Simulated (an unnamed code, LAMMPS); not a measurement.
# Glassy 63SiO2-14B2O3-11Na2O-11CaO (mol %) (111 atoms) in motion, part 2 of 3

Wanted: a short trajectory of glassy 63SiO2-14B2O3-11Na2O-11CaO (mol %) (111 atoms) with its pair distributions.

unnamed code; Kohn-Sham DFT, LDA, PAW (set soft_2), plane waves.

The cell: 22 Si, 10 B, 8 Na, 4 Ca and 67 O. The quench rate of 100 K/ps is orders of magnitude faster than experiment. The starting topology of bonds comes from the classical model. Only the Γ point is sampled, in a cell whose shortest periodic width is 11 Å.

So far. Step 3 (Single point at the start): The r.m.s. force component of 1.1 eV/Å sets the starting point.

## 4. Dynamics at 600 K

A Nosé–Hoover thermostat steers the temperature while disturbing the dynamics little. The time step is 1.0 fs.

Contents of input.yaml:

```yaml
crystal:
  lattice:
    - [11.08914, 0.0, 0.0]
    - [0.0, 11.08914, 0.0]
    - [0.0, 0.0, 11.08914]
  atoms:
    [... the 111 atom lines of step 3 ...]
kpoints:
  mp_grid: { grid: [1, 1, 1] }
hamiltonian:
  xc: lda
scf:
  occupations: { method: gaussian, width: 0.025 }
output:
  forces: true
md:
  timestep: 1.0
  n_steps: 214
  ensemble: nvt_nose_hoover
  temperature: 600
  initial_velocities: maxwell_boltzmann
  seed: 99
```

Run with:

```
$ dft run input.yaml --threads 4 --pin off --max-ram 8192MiB --backend cpu --events-out ev --progress --plain --runs-dir out
```

The log of the run:

```text
Warning: md: disabling space-group detection — thermal motion breaks the input geometry's symmetry, so no spatial operation reduces the k-mesh or symmetrises the density; time reversal is kept, so that k and −k are solved as one point where they differ and the mesh holds both, and exact exchange and, on two spinor components, a DFT+U term hold to it where the run has them: [...]
[...]
Crystal: 111 atoms, lattice volume = 1363.621 Å³
Basis set: ecut = 420 eV, 26745 PW (Γ)
Bands: 427, of which v1, the nominal top of the filled ones, is band 316 counted from 1 (315 counted from 0)
Symmetry: 1 space group operations
k-points: 1
[...]
SCF iter   1: F=—  HF=-71027.333825 eV  |F-HF|=—  |Δ(HF+E_count)|=         —  Δρ=1.35e-2  dr2=2.32e0  ethr=1.77e-3  ⟨swp⟩=7.0  Hψ=2065  notcnv=0  defer=83
[...]
SCF iter  10: F=-71026.603057 eV  HF=-71026.603057 eV  |F-HF|=6.24e-9  |Δ(HF+E_count)|=   1.20e-8  Δρ=2.17e-6  dr2=8.97e-8  ethr=1.58e-11  ⟨swp⟩=2.0  Hψ=1284  notcnv=0
SCF 1 converged in 10 iterations: F = -71026.603057 eV  dr2 = 8.97e-8
[...]
md step     0: t =     0.00 fs  T =   600.0 K  F+E_penalty+E_count = -71026.60305671 eV  E_kin = 8.531160 eV  conserved = -71018.07189678 eV  (10 SCF iters)
[... from here on, the SCF cycles and remarks between the steps are left out ...]
md step     1: t =     1.00 fs  T =   608.2 K  F+E_penalty+E_count = -71026.72105314 eV  E_kin = 8.648171 eV  conserved = -71018.07287920 eV  (8 SCF iters)
md step     2: t =     2.00 fs  T =   614.6 K  F+E_penalty+E_count = -71026.81224236 eV  E_kin = 8.738698 eV  conserved = -71018.07351478 eV  (8 SCF iters)
md step     3: t =     3.00 fs  T =   618.5 K  F+E_penalty+E_count = -71026.86760526 eV  E_kin = 8.793836 eV  conserved = -71018.07367238 eV  (9 SCF iters)
md step     4: t =     4.00 fs  T =   619.8 K  F+E_penalty+E_count = -71026.88580923 eV  E_kin = 8.812312 eV  conserved = -71018.07327768 eV  (8 SCF iters)
md step     5: t =     5.00 fs  T =   619.0 K  F+E_penalty+E_count = -71026.87422481 eV  E_kin = 8.801463 eV  conserved = -71018.07236388 eV  (4 SCF iters)
md step     6: t =     6.00 fs  T =   617.2 K  F+E_penalty+E_count = -71026.84817841 eV  E_kin = 8.776428 eV  conserved = -71018.07111797 eV  (4 SCF iters)
md step     7: t =     7.00 fs  T =   615.9 K  F+E_penalty+E_count = -71026.82785811 eV  E_kin = 8.757060 eV  conserved = -71018.06988186 eV  (4 SCF iters)
md step     8: t =     8.00 fs  T =   616.3 K  F+E_penalty+E_count = -71026.83302054 eV  E_kin = 8.762713 eV  conserved = -71018.06905974 eV  (4 SCF iters)
md step     9: t =     9.00 fs  T =   619.3 K  F+E_penalty+E_count = -71026.87681302 eV  E_kin = 8.806217 eV  conserved = -71018.06896724 eV  (4 SCF iters)
md step    10: t =    10.00 fs  T =   625.2 K  F+E_penalty+E_count = -71026.96093433 eV  E_kin = 8.889158 eV  conserved = -71018.06970502 eV  (8 SCF iters)
md step    11: t =    11.00 fs  T =   633.0 K  F+E_penalty+E_count = -71027.07423330 eV  E_kin = 9.000551 eV  conserved = -71018.07108713 eV  (4 SCF iters)
md step    12: t =    12.00 fs  T =   641.4 K  F+E_penalty+E_count = -71027.19563293 eV  E_kin = 9.119719 eV  conserved = -71018.07268774 eV  (4 SCF iters)
md step    13: t =    13.00 fs  T =   648.6 K  F+E_penalty+E_count = -71027.30062709 eV  E_kin = 9.222655 eV  conserved = -71018.07398018 eV  (4 SCF iters)
md step    14: t =    14.00 fs  T =   653.4 K  F+E_penalty+E_count = -71027.36930991 eV  E_kin = 9.289873 eV  conserved = -71018.07452139 eV  (4 SCF iters)
md step    15: t =    15.00 fs  T =   655.0 K  F+E_penalty+E_count = -71027.39315681 eV  E_kin = 9.313021 eV  conserved = -71018.07412789 eV  (4 SCF iters)
md step    16: t =    16.00 fs  T =   653.9 K  F+E_penalty+E_count = -71027.37782228 eV  E_kin = 9.297575 eV  conserved = -71018.07297449 eV  (4 SCF iters)
md step    17: t =    17.00 fs  T =   651.3 K  F+E_penalty+E_count = -71027.34034809 eV  E_kin = 9.260077 eV  conserved = -71018.07156855 eV  (4 SCF iters)
md step    18: t =    18.00 fs  T =   648.5 K  F+E_penalty+E_count = -71027.30146444 eV  E_kin = 9.220654 eV  conserved = -71018.07052440 eV  (4 SCF iters)
md step    19: t =    19.00 fs  T =   646.6 K  F+E_penalty+E_count = -71027.27650264 eV  E_kin = 9.194270 eV  conserved = -71018.07021602 eV  (4 SCF iters)
md step    20: t =    20.00 fs  T =   646.0 K  F+E_penalty+E_count = -71027.26987623 eV  E_kin = 9.185426 eV  conserved = -71018.07055964 eV  (8 SCF iters)
md step    21: t =    21.00 fs  T =   646.3 K  F+E_penalty+E_count = -71027.27616972 eV  E_kin = 9.189140 eV  conserved = -71018.07112089 eV  (5 SCF iters)
md step    22: t =    22.00 fs  T =   646.8 K  F+E_penalty+E_count = -71027.28639706 eV  E_kin = 9.196877 eV  conserved = -71018.07144504 eV  (4 SCF iters)
md step    23: t =    23.00 fs  T =   647.3 K  F+E_penalty+E_count = -71027.29476115 eV  E_kin = 9.203040 eV  conserved = -71018.07132993 eV  (4 SCF iters)
[...]
md step   207: t =   207.00 fs  T =   644.0 K  F+E_penalty+E_count = -71029.68452620 eV  E_kin = 9.156281 eV  conserved = -71018.07665599 eV  (3 SCF iters)
md step   208: t =   208.00 fs  T =   648.8 K  F+E_penalty+E_count = -71029.75784416 eV  E_kin = 9.224864 eV  conserved = -71018.07690282 eV  (4 SCF iters)
md step   209: t =   209.00 fs  T =   653.5 K  F+E_penalty+E_count = -71029.82977317 eV  E_kin = 9.292068 eV  conserved = -71018.07699175 eV  (4 SCF iters)
md step   210: t =   210.00 fs  T =   658.0 K  F+E_penalty+E_count = -71029.89895607 eV  E_kin = 9.356492 eV  conserved = -71018.07694949 eV  (9 SCF iters)
md step   211: t =   211.00 fs  T =   662.4 K  F+E_penalty+E_count = -71029.96599663 eV  E_kin = 9.418663 eV  conserved = -71018.07683858 eV  (4 SCF iters)
md step   212: t =   212.00 fs  T =   666.7 K  F+E_penalty+E_count = -71030.03240060 eV  E_kin = 9.479969 eV  conserved = -71018.07676344 eV  (3 SCF iters)
md step   213: t =   213.00 fs  T =   671.0 K  F+E_penalty+E_count = -71030.09894079 eV  E_kin = 9.541043 eV  conserved = -71018.07684590 eV  (4 SCF iters)
md step   214: t =   214.00 fs  T =   675.2 K  F+E_penalty+E_count = -71030.16379035 eV  E_kin = 9.599953 eV  conserved = -71018.07717804 eV  (8 SCF iters)
SCF converged after 8 iterations
Free energy (F): -71030.163790 eV
[...]
Internal energy: -71030.163790 eV  (E = F + TS)
E sigma→0 (E₀):  -71030.163790 eV
Fermi energy:    5.925832 eV
[...]
--- Forces (eV/Å), atoms counted from 1 ---
  atom   1  Si    -1.73816145    -0.64688968    -0.78438384
  atom   2  Si     0.03084987     0.27477390    -1.58045240
  atom   3  Si    -0.42114418     3.48008089    -0.06696615
  atom   4  Si     0.51898441     0.98962893    -1.05390678
  atom   5  Si    -1.99332919    -1.06316912     0.71402057
  atom   6  Si     0.60713860     1.28808238    -0.04431980
  atom   7  Si    -1.64180623    -1.21606293    -1.18450838
  atom   8  Si    -1.64211836     0.82224003     0.90937686
  atom   9  Si    -0.82205285    -0.73715514     1.39852777
  atom  10  Si    -2.95770774     1.52533880     1.93366478
  atom  11  Si     1.05884345     1.56224460    -0.06470292
  atom  12  Si    -1.40366392     1.50376634     1.94742076
  atom  13  Si    -1.64845668    -0.05134233    -0.05315604
  atom  14  Si     0.46514759    -2.03375854     2.50810883
[...]
atom 110  O      0.62353667     0.15961411     0.20902594
  atom 111  O      0.34760089     0.87051746    -0.25956816
  max |Σ_I F_I| component: 5.79e-4 eV/Å
--- MD trajectory: 214 steps, t = 0.0 → 214.0 fs ---
  final state: T = 675.2 K   F+E_penalty+E_count = -71030.16379035 eV   E_kin = 9.599953 eV
  conserved energy: peak-to-peak 1.123e-2 eV (1.012e-4 eV/atom) over 214.0 fs
```

Wall time 32 min (4 threads of Arm Neoverse V1, shared host); peak memory 2 GiB; 2 h of CPU time.

The program notes that it switched symmetry off.

Rows from the run:

```
time (fs)  T (K)  potential (meV/atom)  conserved (meV/atom)
      0.0    600                   0.0                  0.00
     14.0    653                  -6.9                 -0.02
     29.0    660                  -8.0                  0.01
     43.0    760                 -21.6                 -0.03
     57.0    660                 -10.4                  0.03
     71.0    652                 -11.5                  0.01
     86.0    715                 -22.4                 -0.04
    100.0    657                 -18.0                 -0.03
    114.0    688                 -24.8                 -0.03
    128.0    645                 -22.2                 -0.02
    143.0    601                 -18.8                 -0.03
    157.0    554                 -14.2                 -0.03
    171.0    552                 -14.9                 -0.04
    185.0    628                 -25.0                 -0.07
    200.0    636                 -26.5                 -0.05
    214.0    675                 -32.1                 -0.05
```

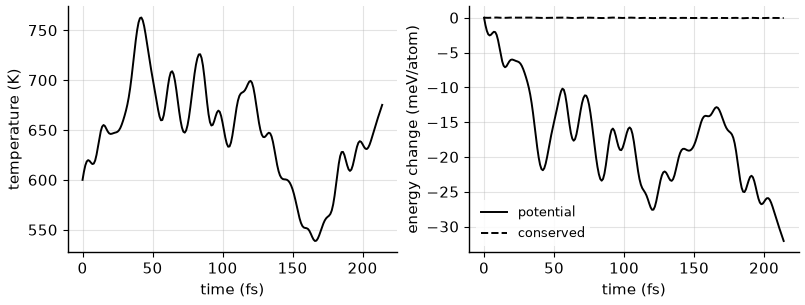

Temperature and energies against time.

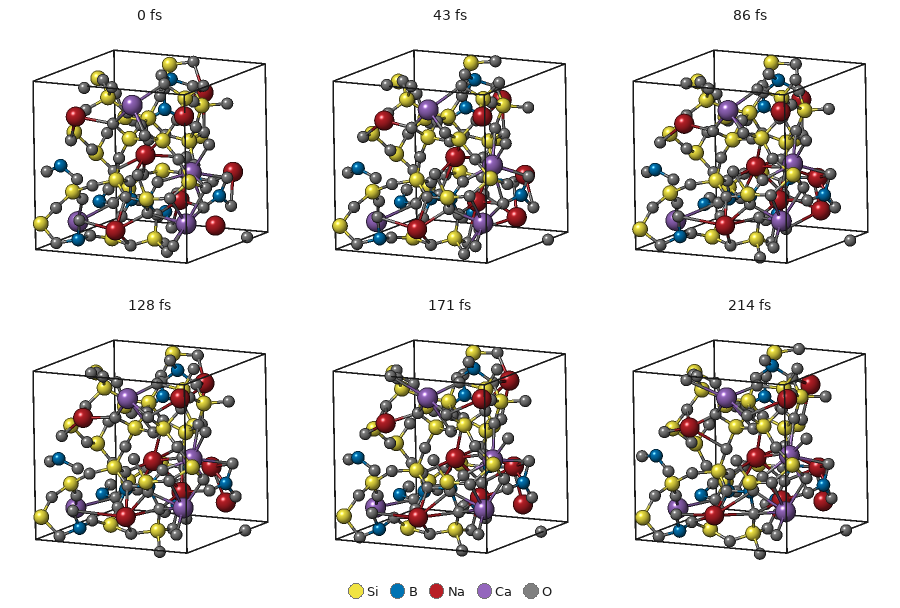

6 frames of the run. Bonds to atoms that aren't drawn are left out.

Mean square displacement from the first frame to the last: Si 0.14 Å², B 0.11 Å², Na 1.1 Å², Ca 0.34 Å², O 0.27 Å².

The mean square displacement by time lag:

| time lag (fs) | B (Å²) | Ca (Å²) | Na (Å²) | O (Å²) | Si (Å²) |
| --- | --- | --- | --- | --- | --- |
| 1.0 | 1.4e-4 | 5.1e-5 | 1.1e-4 | 9.2e-5 | 5.6e-5 |
| 9.0 | 0.00973 | 0.00401 | 0.00909 | 0.00691 | 0.00417 |
| 18.0 | 0.0238 | 0.0152 | 0.0358 | 0.0229 | 0.0132 |
| 31.0 | 0.0312 | 0.0402 | 0.101 | 0.0505 | 0.0261 |
| 40.0 | 0.0370 | 0.0602 | 0.160 | 0.0712 | 0.0352 |
| 49.0 | 0.0484 | 0.0804 | 0.226 | 0.0912 | 0.0454 |
| 58.0 | 0.0630 | 0.0996 | 0.295 | 0.109 | 0.0560 |
| 67.0 | 0.0724 | 0.118 | 0.363 | 0.127 | 0.0662 |
| 76.0 | 0.0768 | 0.134 | 0.429 | 0.146 | 0.0754 |
| 89.0 | 0.0834 | 0.157 | 0.514 | 0.173 | 0.0873 |
| 98.0 | 0.0860 | 0.173 | 0.565 | 0.192 | 0.0953 |
| 107.0 | 0.0890 | 0.187 | 0.608 | 0.209 | 0.103 |

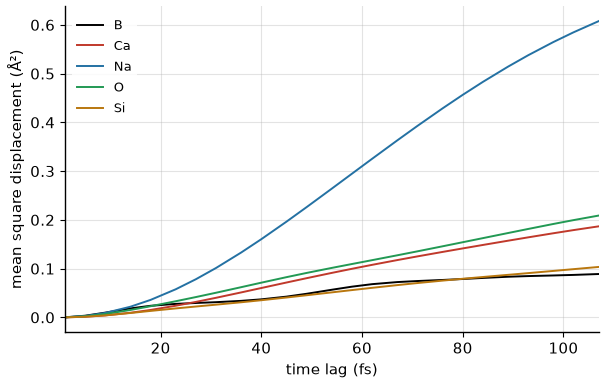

Mean square displacement against time lag.

Over the second half of 214 fs the temperature averages 618 K with swings of 46 K r.m.s. The conserved energy stays within 0.10 meV/atom, peak to peak. From first frame to last Na has the largest mean square displacement, 1.1 Å² at the end; the farthest move is 1.69 Å. The run spans 0.21 ps, too short for its means to be equilibrium values.

## 5. Local order late in the run

The g(r) is a mean over the second half.

Density 2.61 g/cm³, 12.28 Å³ an atom.

Mean of 13 frames. g(r), total and by pair (bins of 0.2 Å):

```csv
r (Å),total,O-O,O-Si,O-B,O-Na,O-Ca,Si-Si
1.20,0.05,0.00,0.00,0.42,0.00,0.00,0.00
1.40,1.21,0.00,0.00,11.15,0.00,0.00,0.00
1.60,2.91,0.00,11.12,2.27,0.00,0.00,0.00
1.80,0.29,0.00,1.14,0.12,0.00,0.00,0.00
2.00,0.06,0.00,0.04,0.00,0.35,0.44,0.00
2.20,0.46,0.31,0.01,0.00,2.45,3.05,0.00
2.40,1.03,2.15,0.02,0.02,1.59,1.90,0.00
2.60,1.48,2.97,0.05,0.13,1.32,2.25,0.05
2.80,1.10,1.63,0.19,0.49,1.02,1.30,0.98
3.00,0.88,0.85,0.48,0.56,0.59,0.69,2.66
3.20,0.82,0.57,0.75,0.91,0.68,0.38,2.63
3.40,0.85,0.55,1.11,1.35,0.95,0.51,0.14
3.60,0.97,0.61,1.33,1.52,0.84,0.56,0.39
3.80,1.12,0.71,1.65,1.46,1.06,1.03,0.62
4.00,1.14,0.81,1.55,1.48,1.22,1.13,0.93
4.20,1.00,0.94,1.26,0.95,1.15,0.97,0.79
4.40,1.00,1.08,1.05,0.49,1.16,1.37,1.21
4.60,1.02,1.20,0.75,0.64,1.25,1.55,1.71
4.80,1.06,1.35,0.70,0.84,1.23,0.90,1.53
5.00,0.99,1.27,0.72,0.90,0.72,1.08,1.08
5.20,0.96,1.04,0.82,0.97,0.82,1.10,0.91
5.40,0.97,0.98,0.94,1.32,0.83,0.55,0.71
```

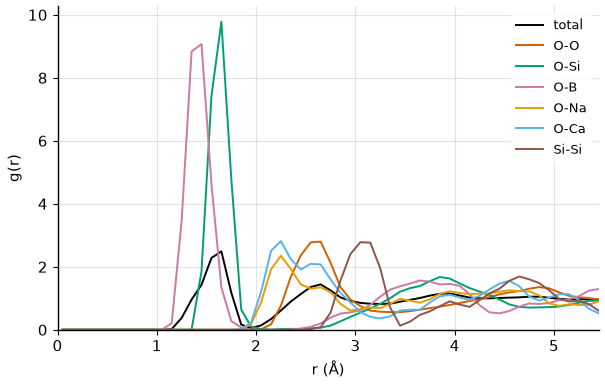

Pair distribution functions, lightly smoothed.

[end of part 2 of 3]

[Logs are printed without paths, hosts, clocks, repeated set-up lines and the standing remarks that a program may print on its own settings, such as how far it seeks lower states.]

[Hosts, paths, dates, database ids (printed as entryN), source tags and the programs' standing remarks are cut or masked in the printed files.]
